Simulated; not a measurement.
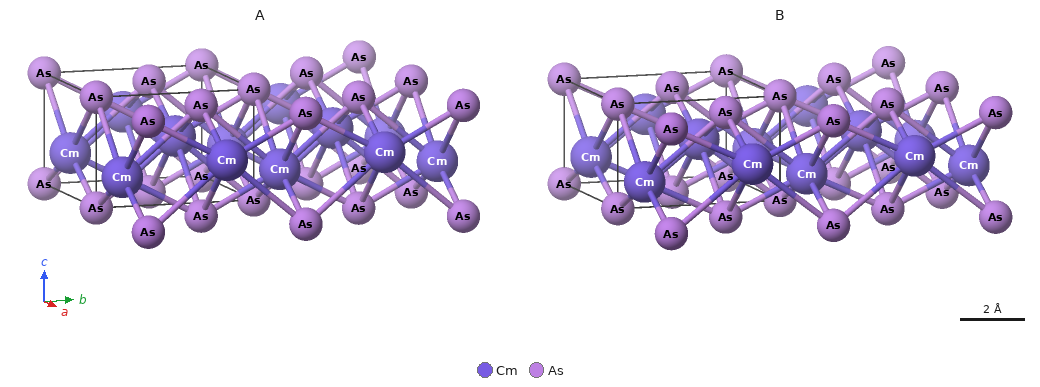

Two geometries of solid CmAs (built on the PbO type), drawn at one scale. One is the start of a relaxation, the other its converged end. Style: ball-and-stick. Shown: the cell of the calculation, repeated 2 × 2 × 1 with one cell outlined, slightly off an axis.

Method: DFT PBE+U, scalar-relativistic, plane waves, PAW. Settings: plane-wave cutoff 420 eV; k-point mesh 6 × 6 × 8; occupations gaussian; smearing width 0.05 eV; U Cm 4.0 eV; collinear spin; cell relaxed at fixed volume; force threshold 0.01 eV/Å; at most 40 steps.

Which one is relaxed?

Structure A is the relaxed one. The largest moves relative to the cell, 0.042 Å, are those of Cm atoms. As stays in place. The drawn cell changes at constant volume: a = b 5.409 → 5.256 Å (−2.8 %), c 3.352 → 3.551 Å (+5.9 %). Near-neighbour distances that change, for instance: Cm–Cm 3.352 → 3.551 Å, As–Cm 2.982 → 2.965 Å, As–Cm 3.422 → 3.413 Å. The space group stays P4/nmm (No. 129). Over 6 accepted moves (8 points after the start) the energy falls by 14.2 meV per atom. The largest force component goes from 0.019 to 0.00032 eV/Å. Pressure: −0.16 GPa at the start and 0.43 GPa at the end. At 2 points the geometry stayed and the basis and grid were re-selected for the new cell (energy shift of 0.1 meV per atom at most each time). The run may lie on a higher electronic state than the lowest, so the end point isn't shown to be the ground-state structure. Cost: 2.9 min on 2 threads of Arm Neoverse V1, with other jobs on the host, peak memory 0.81 GiB.
